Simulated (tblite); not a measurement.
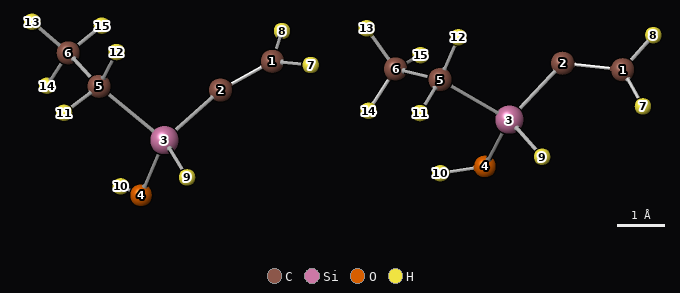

Two geometries of C$_{4}$H$_{9}$OSi (multiplicity 2), drawn at one scale. One is the start of a relaxation, the other its converged end. Style: ball-and-stick. Shown at a tilt.

The calculation used tblite, GFN2-xTB geometry optimisation, gas phase. 

Question: Which of the two is the end point?

Answer: The left one is the relaxed one. After 169 geometry steps the energy has fallen by 82.4 kJ/mol. The largest move after the best rigid fit is that of H8, 0.94 Å. By element the largest moves are H 0.94 Å, O 0.85 Å, C 0.59 Å, Si 0.52 Å. Near-neighbour distances that change, for instance: Si3–O4 1.738 → 1.631 Å, C1–C2 1.327 → 1.291 Å, O4–H10 0.986 → 0.953 Å, C1–H7 1.065 → 1.089 Å. Bond angles that change, for instance: C1–C2–Si3 118.8° → 154.7°, Si3–O4–H10 106.2° → 121.3°, O4–Si3–H9 110.0° → 99.5°. Among other motions, groups turn about Si3–O4 by about 75°, C2–Si3 by about 25°, C5–C6 by about 20°. The run took 0.75 s on 1 thread of Arm Neoverse V2, on a shared host.
